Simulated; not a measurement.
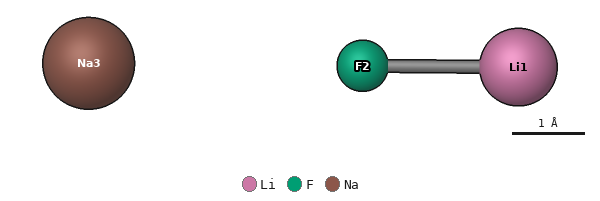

Fig. 1: The structure as given in the input (ball-and-stick view, seen at a tilt; atoms are numbered from 1 in the order of the input). Sticks mark near contacts.

**LiNaF: a changed input and its effect**

System: LiNaF, charge +1.
Method of run A: RKS PBE0-D4/def2-TZVPD.

Text and figures count atoms from 1; the logs count them from 0 in places.

### The input, run A
```yaml
crystal:
  periodic: [false, false, false]
  atoms:
    - { symbol: Li, position_ang: [-2.175, 0.0, 0.0] }
    - { symbol: F, position_ang: [0.0, 0.0, 0.0] }
    - { symbol: Na, position_ang: [3.826, 0.0, 0.0] }
total_charge: 1
basis:
  gaussian: { orbitals: def2-TZVPD }
hamiltonian:
  xc: pbe0
  dispersion: d4
output:
  forces: true
```

Command:
```bash
dft run input.yaml --threads 1 --pin off --max-ram 2560MiB --backend cpu --events-out ev --progress --plain --runs-dir out
```

Hardware: 1 thread of Arm Neoverse N1, 98 GiB of memory available, shared host.

### Output (run A)
```
Engine: dft, aarch64-unknown-linux-gnu
Functional definition: PBE0
  parameter a = 0.25
  parameter kappa = 0.804
  parameter beta = 0.06672455060314922
  exchange = (1 - a)*pbe_x(kappa = kappa, mu = beta*pi^2/3) + a*exact_x
  correlation = pbe_c(beta = beta)
692 factors; their error is unknown
mean field evaluation 1: about -7309.2801 eV, gradient 1.2e2 eV
mean field evaluation 2: about -7003.3832 eV, gradient 1.8e2 eV
mean field evaluation 4: about -7324.8869 eV, gradient 4.7e1 eV
mean field evaluation 8: about -7328.8756 eV, gradient 1.5e-1 eV
mean field evaluation 16: about -7328.9117 eV, gradient 4.0e-5 eV
mean field -7328.91168437 eV, -269.3325366857 hartree, gradient 4.0e-5 eV, S^2 0.000000; 0 other end points of the search recorded, 0 dependent functions left out
the calculation of the forces begins
reference -7328.91171936 eV, -269.3325379715 hartree; 11, 11 occupied and 81, 81 virtual orbitals, 692 factors
Total energy: -7328.93902704 eV, -269.3335415103 hartree
Atom 0 at    -2.175000     0.000000     0.000000 Å, force     2.072862     0.000000    -0.000000 eV/Å
Atom 1 at     0.000000     0.000000     0.000000 Å, force    -1.529323    -0.000000     0.000000 eV/Å
Atom 2 at     3.826000     0.000000     0.000000 Å, force    -0.543539     0.000000    -0.000000 eV/Å
Dipole moment:     0.269259    -0.000000    -0.000000 e Å
```

The input of run B differs as follows (lines with − go, lines with + come):
```diff
-    - { symbol: Li, position_ang: [-2.175, 0.0, 0.0] }
+    - { symbol: Li, position_ang: [-3.904, 0.0, 0.0] }
-    - { symbol: Na, position_ang: [3.826, 0.0, 0.0] }
+    - { symbol: Na, position_ang: [4.015, 0.0, 0.0] }
```

Predict how the results change.

With the same method and basis, run B lies 56.4 kcal/mol higher. The largest force goes from 2.073 to 0.739 eV/Å.

### Output (run B)
```
Engine: dft, aarch64-unknown-linux-gnu
Functional definition: PBE0
  parameter a = 0.25
  parameter kappa = 0.804
  parameter beta = 0.06672455060314922
  exchange = (1 - a)*pbe_x(kappa = kappa, mu = beta*pi^2/3) + a*exact_x
  correlation = pbe_c(beta = beta)
692 factors; their error is unknown
mean field evaluation 1: about -7306.1618 eV, gradient 1.2e2 eV
mean field evaluation 2: about -7001.7293 eV, gradient 1.7e2 eV
mean field evaluation 4: about -7319.8343 eV, gradient 6.0e1 eV
mean field evaluation 8: about -7326.4342 eV, gradient 6.7e-1 eV
mean field evaluation 16: about -7326.4711 eV, gradient 3.1e-5 eV
mean field -7326.47110128 eV, -269.2428469116 hartree, gradient 3.1e-5 eV, S^2 0.000000; 0 other end points of the search recorded, 0 dependent functions left out
the calculation of the forces begins
reference -7326.47114597 eV, -269.2428485539 hartree; 11, 11 occupied and 81, 81 virtual orbitals, 692 factors
Total energy: -7326.49537949 eV, -269.2437391194 hartree
Atom 0 at    -3.904000     0.000000     0.000000 Å, force     0.739227    -0.000000    -0.000000 eV/Å
Atom 1 at     0.000000     0.000000     0.000000 Å, force    -0.059926     0.000000     0.000000 eV/Å
Atom 2 at     4.015000     0.000000     0.000000 Å, force    -0.679301    -0.000000    -0.000000 eV/Å
Dipole moment:    -1.283339    -0.000000     0.000000 e Å
```

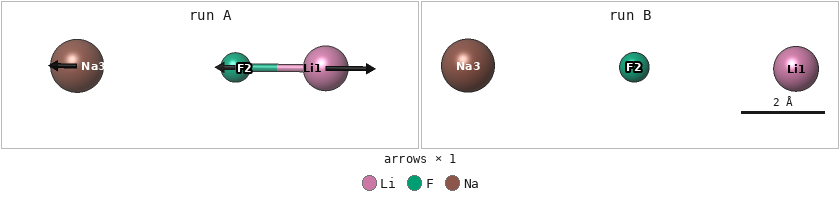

Fig. 2: The two input geometries at one scale (ball-and-stick view, seen at a tilt). The black arrows on the first give the shifts of the atoms after the best rigid fit, at true length. The atom that moves furthest after the best rigid fit is Li1 (1.22 Å). By element the largest moves are Li 1.22 Å, Na 0.70 Å, F 0.51 Å. Among the contacts that change: Li1–F2 2.175 → 3.904 Å.

### The two runs side by side

```csv
quantity,run A,run B
outcome,converged,converged
total energy (hartree),−269.333542,−269.243739
largest force (eV/Å),2.073,0.739
basis functions,92,92
wall time (shared host),2.9 s,2.9 s
```
